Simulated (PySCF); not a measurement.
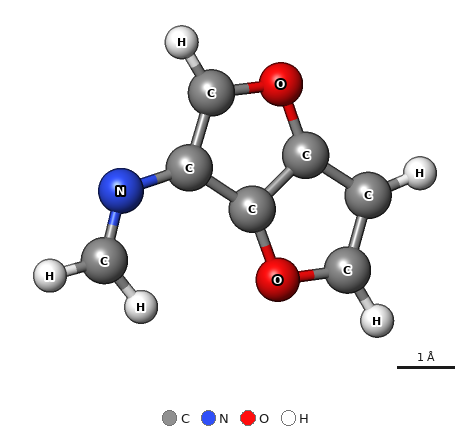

**Figure 1.** The structure (ball-and-stick view, seen at a tilt).

## NMR shielding calculation, with input and output: C₇H₅NO₂

- system: C₇H₅NO₂
- method: GIAO PBE0/pcSseg-1 NMR shielding, non-relativistic, gas phase (PySCF 2.14.0)

The geometry comes from this level: GFN2-xTB. It belongs to a series of runs on one base structure; here: PBE0/pcSseg-1; aux def2-qzvpp-jkfit. Figures and captions count atoms from 1; the log counts them from 0 in places.

The input
```
{"job": {"kind": "nmr", "xc": "PBE0", "basis": "pcSseg-1", "pop": false, "scf": {"aux": "def2-qzvpp-jkfit"}}, "charge": 0, "multiplicity": 1}
C      2.726825     0.653010    -0.413365
N      2.294264    -0.496458    -0.124239
C      0.950284    -0.714204     0.056714
C      0.402592    -1.938430     0.372046
O     -0.941572    -1.905775     0.498726
C     -1.297020    -0.627163     0.261347
C     -2.426405     0.219563     0.193341
C     -1.907177     1.442930    -0.118634
O     -0.557380     1.427879    -0.249319
C     -0.185460     0.156025    -0.015883
H      2.102049     1.540297    -0.538550
H      3.791528     0.770395    -0.546269
H      0.888969    -2.880699     0.525107
H     -3.455177    -0.026446     0.347892
H     -2.390734     2.387066    -0.270825
```

The first line tells a small driver script what to run in PySCF; the rest is the geometry in Å.

Run as:
```bash
OMP_NUM_THREADS=1 python <driver script> task.json out
```

What the program printed
```
final grid: 138728 points
cycle   1  E = -474.2178541515  dE =  2.388e+00  |g| = 5.266e-01  |ddm| = 4.028e+00
cycle   2  E = -474.1879737934  dE =  2.988e-02  |g| = 6.853e-01  |ddm| = 1.040e+00
cycle   3  E = -474.2693037428  dE = -8.133e-02  |g| = 1.110e-01  |ddm| = 5.750e-01
cycle   4  E = -474.2713100915  dE = -2.006e-03  |g| = 4.441e-02  |ddm| = 9.926e-02
cycle   5  E = -474.2717417700  dE = -4.317e-04  |g| = 1.442e-02  |ddm| = 4.681e-02
cycle   6  E = -474.2717858009  dE = -4.403e-05  |g| = 5.623e-03  |ddm| = 1.721e-02
cycle   7  E = -474.2717925968  dE = -6.796e-06  |g| = 1.929e-03  |ddm| = 6.114e-03
cycle   8  E = -474.2717934555  dE = -8.587e-07  |g| = 3.577e-04  |ddm| = 1.792e-03
cycle   9  E = -474.2717934814  dE = -2.592e-08  |g| = 1.303e-04  |ddm| = 3.947e-04
cycle  10  E = -474.2717934852  dE = -3.818e-09  |g| = 3.129e-05  |ddm| = 1.454e-04
cycle  11  E = -474.2717934854  dE = -1.627e-10  |g| = 1.713e-05  |ddm| = 4.074e-05
converged SCF energy = -474.2717934854

GIAO shielding tensors (ppm)
atom      isotropic    diamagn.    paramagn.     s11        s22        s33       span
  0 C       31.030     255.672    -224.642    -60.496     27.518    126.068    186.564
  1 N     -102.760     326.432    -429.192   -456.741   -134.211    282.672    739.413
  2 C       52.357     252.452    -200.095     -8.899     50.461    115.509    124.409
  3 C       34.635     250.581    -215.946    -26.166     39.868     90.204    116.369
  4 O      100.102     398.448    -298.346    -25.772     20.749    305.329    331.101
  5 C       29.397     263.796    -234.398    -22.891     21.677     89.407    112.298
  6 C       82.580     255.352    -172.772      6.698     74.632    166.411    159.712
  7 C       38.353     249.881    -211.528    -28.540     50.069     93.530    122.070
  8 O       88.240     398.213    -309.973    -52.350     20.501    296.568    348.919
  9 C       37.102     260.854    -223.752    -22.797     32.114    101.987    124.784
 10 H       23.345      32.699      -9.353     20.615     22.676     26.746      6.131
 11 H       24.185      27.901      -3.717     22.207     24.401     25.946      3.739
 12 H       23.679      30.319      -6.640     20.730     24.158     26.149      5.420
 13 H       25.042      30.089      -5.047     22.547     25.731     26.847      4.301
 14 H       24.137      29.887      -5.750     20.488     25.269     26.653      6.165
```

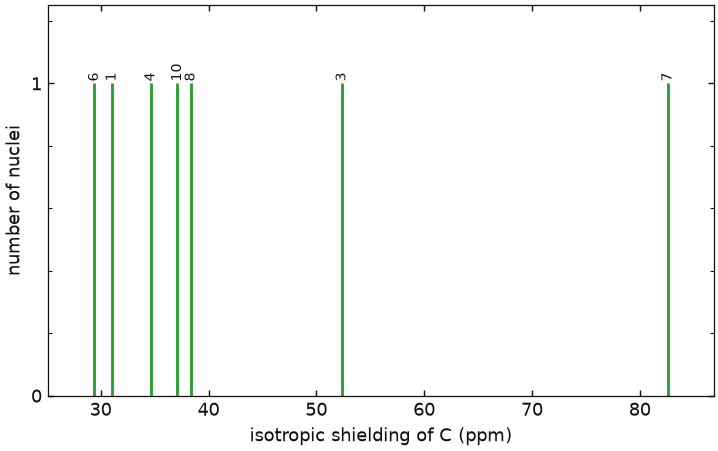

**Figure 2.** Isotropic shieldings of the carbon nuclei in this fixed geometry, labelled by atom number; shielding grows to the right, so chemical shift grows to the left. The least shielded is C6 (29.4 ppm), the most shielded C7 (82.6 ppm).

Summary

```csv
quantity,value
outcome,converged
total energy,−474.271793 hartree
HOMO,−6.23 eV
LUMO,−1.09 eV
dipole moment,1.75 D
"isotropic shielding, C",29.4 to 82.6 ppm
"isotropic shielding, N",−102.8 ppm
"isotropic shielding, O",88.2 to 100.1 ppm
"isotropic shielding, H",23.3 to 25.0 ppm
hardware,"1 CPU thread, shared host"
wall time,44 s
peak memory,0.77 GiB
```

Settings chosen away from the usual ones: PBE0/pcSseg-1; aux def2-qzvpp-jkfit.

Hardware: one thread of Arm Neoverse N1. The machine was shared with other jobs.
